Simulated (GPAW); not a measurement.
# RhI3 monolayer: work function by functional and basis, part 2 of 2

Wanted: work functions and dipole of RhI3 monolayer, with the cost of each level. Where a layer proves gapped, the work function hangs on where the smearing puts the Fermi level, and the band edges take its place.

GPAW 26.7.0; GPAW, PAW setups; layer in a repeated cell with vacuum, relaxation of atoms and in-plane cell (the session's first sound run).

So far, upper work function (eV): step 3 (plane waves, PBE) 4.98; step 4 (RPBE) 4.89; step 5 (GPAW, PAW setups) 5.21.

## (6) Self-consistent run: xc = "LDA"

Level of this step: GPAW, PAW setups; slab in vacuum (GPAW).

The same geometry under LDA, to see how far the functional moves the levels against the vacuum.

The input, run.py:

```python
import json
import numpy as np
from ase import Atoms
from gpaw import GPAW, PW

slab = Atoms(
    ['I', 'I', 'I', 'Rh', 'Rh', 'I', 'I', 'I'],
    positions=[
        [4.45957, -0.00000, 9.00000],
        [-2.22979, 3.86211, 9.00000],
        [1.24331, 2.15349, 9.00000],
        [-0.00000, 4.01039, 10.51545],
        [3.47310, 2.00519, 10.51545],
        [2.48663, 0.00000, 12.03089],
        [-1.24331, 2.15349, 12.03089],
        [2.22979, 3.86211, 12.03089]],
    cell=[[6.9462, -0.0, 0.0], [-3.4731, 6.01559, 0.0], [0.0, 0.0, 21.0309]],
    pbc=[True, True, False])

slab.calc = GPAW(mode=PW(400), xc='LDA', kpts={'size': (6, 6, 1), 'gamma': True},
                 occupations={'name': 'fermi-dirac', 'width': 0.05}, nbands='160%',
                 convergence={'density': 1e-05}, maxiter=200,
                 poissonsolver={'dipolelayer': 'xy'},
                 symmetry={'tolerance': 1e-3}, txt='slab.txt')
result = {}
energy = slab.get_potential_energy()
fermi = slab.calc.get_fermi_level()
v = slab.calc.get_electrostatic_potential().mean((0, 1)) - fermi
n = slab.calc.get_pseudo_density().mean((0, 1))
L = slab.cell[2, 2]
z = np.arange(len(v)) * L / len(v)
low, high = slab.positions[:, 2].min(), slab.positions[:, 2].max()
below, above = np.interp([low - 6.8, high + 6.8], z, v)
slopes = [np.interp(x, z, np.gradient(v, z)) for x in (low - 6.8, high + 6.8)]
eps = np.array([[slab.calc.get_eigenvalues(k, s) for k in range(len(slab.calc.get_ibz_k_points()))]
                for s in range(slab.calc.get_number_of_spins())]) - fermi
top, bottom = eps[eps < 0].max(), eps[eps > 0].min()
dipole = slab.get_dipole_moment()[2]
print(f'energy {energy:.4f} eV, Fermi level {fermi:.4f} eV, dipole {dipole:.5f} e A')
print(f'potential 6.8 A off the faces, from the Fermi level: lower {below:.4f} eV, upper {above:.4f} eV')
print(f'slope of the potential there: lower {slopes[0]:.5f}, upper {slopes[1]:.5f} eV/A')
print(f'nearest levels on the mesh: {top:.4f} and {bottom:.4f} eV')
print('magnetic moment', round(slab.get_magnetic_moment(), 3))
result.update(energy=energy, fermi=fermi, dipole=dipole, below=below, above=above, slopes=slopes, edges=[top, bottom],
              z=z.tolist(), v=v.tolist(), n=n.tolist(), positions=slab.positions.tolist(),
              forces=slab.get_forces(apply_constraint=False).tolist(), moments=slab.get_magnetic_moments().tolist())
json.dump(result, open('result.json', 'w'))
```

Started as:

```bash
$ OMP_NUM_THREADS=1 OPENBLAS_NUM_THREADS=1 python run.py
```

What it wrote:

```text
energy -30.8669 eV, Fermi level -2.3225 eV, dipole 0.00025 e A
potential 6.8 A off the faces, from the Fermi level: lower 5.2091 eV, upper 5.2104 eV
slope of the potential there: lower -0.00003, upper 0.00003 eV/A
nearest levels on the mesh: -0.5804 and 0.5938 eV
magnetic moment 0.0
```

The job ended after 2.6 min (1 thread of Intel Xeon Platinum 8488C (Sapphire Rapids), shared host; peak memory 0.47 GiB).

This step gave:

```
dipole along the normal                    : 2.45e-4 e·Å
levels nearest the Fermi level on the mesh : -0.5804, 0.5938 eV from the Fermi level
upper work function                        : 5.210 eV
lower work function                        : 5.209 eV
upper ionisation energy                    : 5.791 eV
```

The highest filled level lies 0.580 eV under the Fermi level, so the ionisation energy from the upper face is 5.210 + 0.580 = 5.791 eV, against 5.595 eV in the base run.

## (7) Self-consistent run: xc = "revPBE"

The same geometry under revPBE, to see how far the functional moves the levels against the vacuum.

Changes to run.py since step 6:

```diff
@@ -19,3 +19,3 @@
 
-slab.calc = GPAW(mode=PW(400), xc='LDA', kpts={'size': (6, 6, 1), 'gamma': True},
+slab.calc = GPAW(mode=PW(400), xc='revPBE', kpts={'size': (6, 6, 1), 'gamma': True},
                  occupations={'name': 'fermi-dirac', 'width': 0.05}, nbands='160%',
```

What it wrote:

```text
energy -23.2433 eV, Fermi level -1.9918 eV, dipole 0.00024 e A
potential 6.8 A off the faces, from the Fermi level: lower 4.8853 eV, upper 4.8866 eV
slope of the potential there: lower -0.00003, upper 0.00003 eV/A
nearest levels on the mesh: -0.6278 and 0.6396 eV
magnetic moment 0.0
```

Wall time 2.8 min (1 thread); peak memory 0.48 GiB.

This step gave:

| Item | Value |
| --- | --- |
| dipole along the normal | 2.36e-4 e·Å |
| levels nearest the Fermi level on the mesh | -0.6278, 0.6396 eV from the Fermi level |
| upper work function | 4.887 eV |
| lower work function | 4.885 eV |
| upper ionisation energy | 5.514 eV |

The highest filled level lies 0.628 eV under the Fermi level, so the ionisation energy from the upper face is 4.887 + 0.628 = 5.514 eV, against 5.595 eV in the base run.

## (8) Self-consistent run: xc = "vdW-DF2"

The same geometry under vdW-DF2, to see how far the functional moves the levels against the vacuum (the van der Waals functionals take revPBE setups).

Changes to run.py since step 7:

```diff
@@ -19,3 +19,3 @@
 
-slab.calc = GPAW(mode=PW(400), xc='revPBE', kpts={'size': (6, 6, 1), 'gamma': True},
+slab.calc = GPAW(mode=PW(400), xc='vdW-DF2', kpts={'size': (6, 6, 1), 'gamma': True},
                  occupations={'name': 'fermi-dirac', 'width': 0.05}, nbands='160%',
```

What it wrote:

```text
energy -832.1140 eV, Fermi level -2.3439 eV, dipole 0.00024 e A
potential 6.8 A off the faces, from the Fermi level: lower 5.3497 eV, upper 5.3509 eV
slope of the potential there: lower -0.00004, upper 0.00004 eV/A
nearest levels on the mesh: -0.6387 and 0.6554 eV
magnetic moment 0.0
```

Run time: 3.6 min. Hardware: 1 thread; peak memory 1.1 GiB.

Numbers from this step:

| Quantity | Value |
| --- | --- |
| dipole along the normal | 2.35e-4 e·Å |
| levels nearest the Fermi level on the mesh | -0.6387, 0.6554 eV from the Fermi level |
| upper work function | 5.351 eV |
| lower work function | 5.350 eV |
| upper ionisation energy | 5.990 eV |

The highest filled level lies 0.639 eV under the Fermi level, so the ionisation energy from the upper face is 5.351 + 0.639 = 5.990 eV, against 5.595 eV in the base run.

## (9) Real-space grid: mode = "fd"

A real-space grid is a second complete basis, so it checks the plane-wave result.

Changes to run.py since step 8:

```diff
@@ -3,3 +3,3 @@
 from ase import Atoms
-from gpaw import GPAW, PW
+from gpaw import GPAW
 
@@ -19,3 +19,3 @@
 
-slab.calc = GPAW(mode=PW(400), xc='vdW-DF2', kpts={'size': (6, 6, 1), 'gamma': True},
+slab.calc = GPAW(mode='fd', h=0.18, xc='PBE', kpts={'size': (6, 6, 1), 'gamma': True},
                  occupations={'name': 'fermi-dirac', 'width': 0.05}, nbands='160%',
```

What it wrote:

```text
energy -25.7271 eV, Fermi level -4.9767 eV, dipole -0.00032 e A
potential 6.8 A off the faces, from the Fermi level: lower 4.9761 eV, upper 4.9774 eV
slope of the potential there: lower -0.00000, upper 0.00000 eV/A
nearest levels on the mesh: -0.6183 and 0.6304 eV
magnetic moment 0.0
```

Wall time 10 min (1 thread); peak memory 1.7 GiB.

Numbers from this step:

```
dipole along the normal                    : -3.19e-4 e·Å
levels nearest the Fermi level on the mesh : -0.6183, 0.6304 eV from the Fermi level
upper work function                        : 4.977 eV
lower work function                        : 4.976 eV
upper ionisation energy                    : 5.596 eV
```

Table of electrostatic potential energy of an electron (without an applied field's), less the Fermi level, planar mean by z:

| z (Å) | electrostatic potential energy of an electron (without an applied field's), less the Fermi level, planar mean (eV) |
| --- | --- |
| 0 | 4.98 |
| 2 | 4.98 |
| 4 | 4.98 |
| 6 | 4.97 |
| 8 | 1.99 |
| 10 | -2.78 |
| 12 | -15.7 |
| 14 | 4.80 |
| 16 | 4.98 |
| 18 | 4.98 |
| 20 | 4.98 |

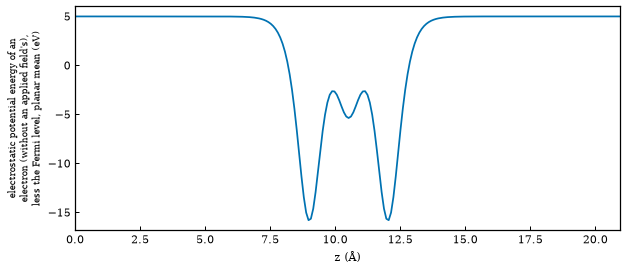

Electrostatic potential energy of an electron (without an applied field's), less the Fermi level, planar mean against z.

The highest filled level lies 0.618 eV under the Fermi level, so the ionisation energy from the upper face is 4.977 + 0.618 = 5.596 eV, against 5.595 eV in the base run.

## (10) Atomic orbitals: mode = "lcao"

Atom-centred orbitals end a few angstrom from the surface, which tests how much the density's tail matters.

Changes to run.py since step 9:

```diff
@@ -19,4 +19,4 @@
 
-slab.calc = GPAW(mode='fd', h=0.18, xc='PBE', kpts={'size': (6, 6, 1), 'gamma': True},
-                 occupations={'name': 'fermi-dirac', 'width': 0.05}, nbands='160%',
+slab.calc = GPAW(mode='lcao', basis='dzp', h=0.18, xc='PBE', kpts={'size': (6, 6, 1), 'gamma': True},
+                 occupations={'name': 'fermi-dirac', 'width': 0.05}, nbands='120%',
                  convergence={'density': 1e-05}, maxiter=200,
```

What it wrote:

```text
energy -23.0915 eV, Fermi level -4.6683 eV, dipole -0.00032 e A
potential 6.8 A off the faces, from the Fermi level: lower 4.6676 eV, upper 4.6689 eV
slope of the potential there: lower 0.00000, upper 0.00000 eV/A
nearest levels on the mesh: -0.6148 and 0.6367 eV
magnetic moment 0.0
```

Elapsed: 54 s, on 1 thread; peak memory 0.56 GiB.

This step gave:

```
levels nearest the Fermi level on the mesh : -0.6148, 0.6367 eV from the Fermi level
upper work function                        : 4.669 eV
lower work function                        : 4.668 eV
upper ionisation energy                    : 5.284 eV
```

The electrostatic potential energy of an electron (without an applied field's), less the Fermi level, planar mean by z:

```csv
z (Å),"electrostatic potential energy of an electron (without an applied field's), less the Fermi level, planar mean (eV)"
0,4.67
2,4.67
4,4.67
6,4.67
8,1.86
10,-2.87
12,-15.8
14,4.55
16,4.67
18,4.67
20,4.67
```

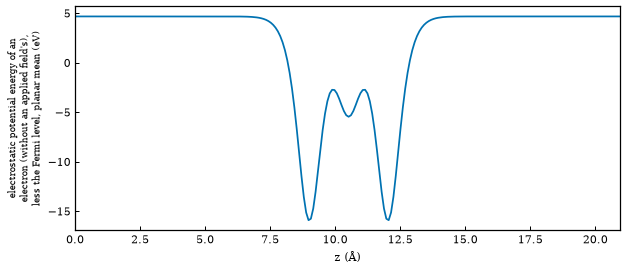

Electrostatic potential energy of an electron (without an applied field's), less the Fermi level, planar mean against z.

The highest filled level lies 0.615 eV under the Fermi level, so the ionisation energy from the upper face is 4.669 + 0.615 = 5.284 eV, against 5.595 eV in the base run.

## (11) The ladder

Times are for 1 thread of Intel Xeon Platinum 8488C (Sapphire Rapids), shared host. The runs compared:

| no. | run | upper ionisation energy (eV) | time | memory (GiB) |
| --- | --- | --- | --- | --- |
| 1 | pw | 5.595 | 2.8 min | 0.48 |
| 2 | RPBE | 5.521 | 2.8 min | 0.48 |
| 3 | optPBE vdW | 5.833 | 3.9 min | 1.1 |
| 4 | LDA | 5.791 | 2.6 min | 0.47 |
| 5 | revPBE | 5.514 | 2.8 min | 0.48 |
| 6 | vdW DF2 | 5.990 | 3.6 min | 1.1 |
| 7 | fd | 5.596 | 10 min | 1.7 |
| 8 | lcao | 5.284 | 54 s | 0.56 |

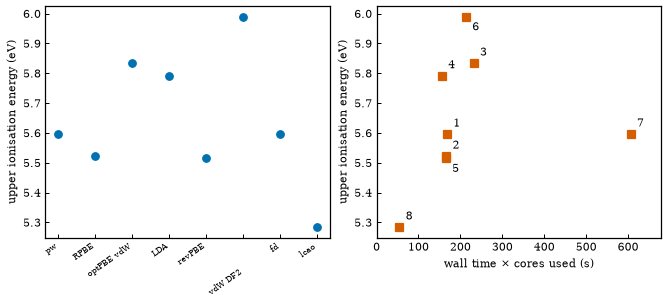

The series as plots; the last panel sets the first result against cost, with the runs numbered as in the table.

## (12) Side by side

Results and costs are gathered.

This step: comparison of work functions, dipole and cost (GPAW 26.7.0).

Ladder, by row:

```
      step  code  work function, upper (eV)  work function, lower (eV)  dipole (e Å)  wall time (s)  peak memory (GiB)  threads
        pw  GPAW                      4.977                      4.975       2.38e-4          168.2               0.48        1
      RPBE  GPAW                      4.891                       4.89       2.35e-4          166.2               0.48        1
optPBE-vdW  GPAW                      5.209                      5.208       2.36e-4          231.7               1.06        1
       LDA  GPAW                       5.21                      5.209       2.45e-4          155.8               0.47        1
    revPBE  GPAW                      4.887                      4.885       2.36e-4          165.3               0.48        1
   vdW-DF2  GPAW                      5.351                       5.35       2.35e-4          213.3               1.07        1
        fd  GPAW                      4.977                      4.976      -3.19e-4          606.2               1.72        1
      lcao  GPAW                      4.669                      4.668      -3.19e-4          54.48               0.56        1
```

## (13) A changed run

One more run, with changed settings.

This step: GPAW, PAW setups; slab in vacuum (GPAW 26.7.0).

Changes to run.py since step 10:

```diff
@@ -3,3 +3,3 @@
 from ase import Atoms
-from gpaw import GPAW
+from gpaw import GPAW, PW
 
@@ -19,5 +19,5 @@
 
-slab.calc = GPAW(mode='lcao', basis='dzp', h=0.18, xc='PBE', kpts={'size': (6, 6, 1), 'gamma': True},
-                 occupations={'name': 'fermi-dirac', 'width': 0.05}, nbands='120%',
-                 convergence={'density': 1e-05}, maxiter=200,
+slab.calc = GPAW(mode=PW(400), xc='PBE', kpts={'size': (6, 6, 1), 'gamma': True},
+                 occupations={'name': 'fermi-dirac', 'width': 0.05}, nbands='160%',
+                 convergence={'density': 1e-05}, maxiter=75,
                  poissonsolver={'dipolelayer': 'xy'},
@@ -32,4 +32,4 @@
 low, high = slab.positions[:, 2].min(), slab.positions[:, 2].max()
-below, above = np.interp([low - 6.8, high + 6.8], z, v)
-slopes = [np.interp(x, z, np.gradient(v, z)) for x in (low - 6.8, high + 6.8)]
+below, above = np.interp([low - 1.0, high + 1.0], z, v)
+slopes = [np.interp(x, z, np.gradient(v, z)) for x in (low - 1.0, high + 1.0)]
 eps = np.array([[slab.calc.get_eigenvalues(k, s) for k in range(len(slab.calc.get_ibz_k_points()))]
@@ -39,3 +39,3 @@
 print(f'energy {energy:.4f} eV, Fermi level {fermi:.4f} eV, dipole {dipole:.5f} e A')
-print(f'potential 6.8 A off the faces, from the Fermi level: lower {below:.4f} eV, upper {above:.4f} eV')
+print(f'potential 1.0 A off the faces, from the Fermi level: lower {below:.4f} eV, upper {above:.4f} eV')
 print(f'slope of the potential there: lower {slopes[0]:.5f}, upper {slopes[1]:.5f} eV/A')
```

What it wrote:

```text
energy -25.6200 eV, Fermi level -2.0756 eV, dipole 0.00024 e A
potential 1.0 A off the faces, from the Fermi level: lower 1.9797 eV, upper 1.9809 eV
slope of the potential there: lower -8.56369, upper 8.56392 eV/A
nearest levels on the mesh: -0.6184 and 0.6307 eV
magnetic moment 0.0
```

The job ended after 2.7 min (1 thread; peak memory 0.48 GiB).

The run finished. A setting was moved off its sound value on purpose, so it serves as a test and not as the result.

The fault put into the input: the potential probed 1 A off the face (probe = 1.0).

## (14) Summary of results

```json
{"work function, both faces (Fermi level placed in the gap by the smearing)": "4.98 eV", "ionisation energy from the upper face (highest filled level on the mesh)": "5.60 eV", "electron affinity from the upper face (lowest empty Kohn-Sham level on the mesh)": "4.35 eV", "dipole along the normal": "2.4e-4 e Å, near the numerical noise"}
```

What this shows: With plane waves and PBE the ionisation energy from the upper face is 5.60 eV and the Kohn-Sham electron affinity 4.35 eV. The levels nearest the Fermi level on the mesh lie 1.25 eV apart, so the slab is gapped there: the smearing puts the Fermi level inside the gap, and from either face the ionisation energy is the work function plus 0.62 eV. Both are Kohn-Sham levels on the mesh, and semilocal gaps are too small, so the affinity tends to come out too large and the ionisation energy too small. Work functions of a gapped slab move with the place of the Fermi level in the gap; over the runs without a planted fault the highest filled level on the mesh lies 5.28 (lcao) to 5.99 eV (vdW-DF2) under the upper vacuum level. With elements this heavy, spin-orbit coupling can move band edges by tenths of an eV. The small printed dipole stands for a step of -1.0 meV from the lower to the upper face, and the probes find 1.3 meV; values this small are near the numerical noise of both. The layer's cell and atoms come from the relaxation; spin-orbit coupling and temperature are left out.

[Logs are printed without paths, hosts, clocks, repeated set-up lines and the standing remarks that a program may print on its own settings, such as how far it seeks lower states.]

[Hosts, paths, dates, database ids (printed as entryN), source tags and the programs' standing remarks are cut or masked in the printed files.]
